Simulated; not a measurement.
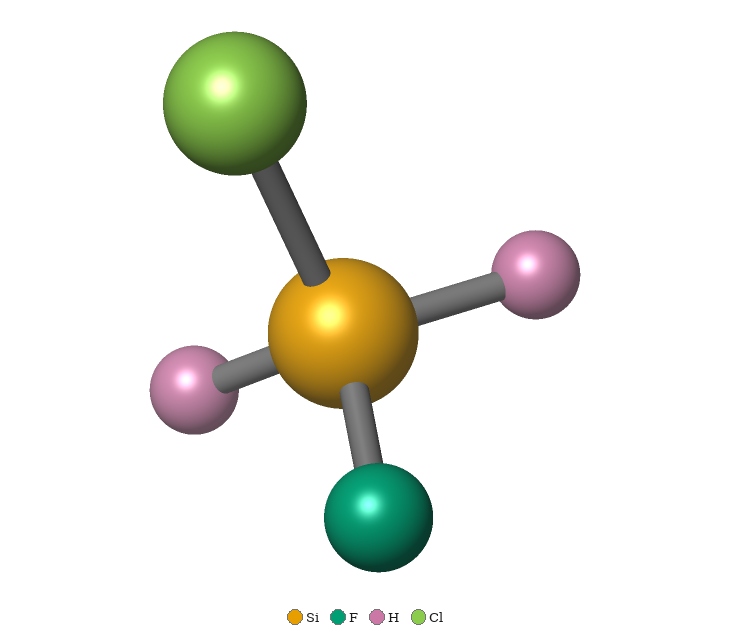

The computed structure is the end point of a PBE0-D4/def2-TZVP optimisation. Properties computed with RKS PBE0-D4/def2-TZVPP.

**Estimate the HOMO–LUMO gap.**

9.32 eV.

**Give the HOMO energy (Kohn–Sham orbital) at this level.**

−9.27 eV.

Time and hardware: the PBE0-D4/def2-TZVPP run behind this (5 atoms in its input) took 0.8 s of wall time on 4 threads (processor not recorded). The program was a development build.
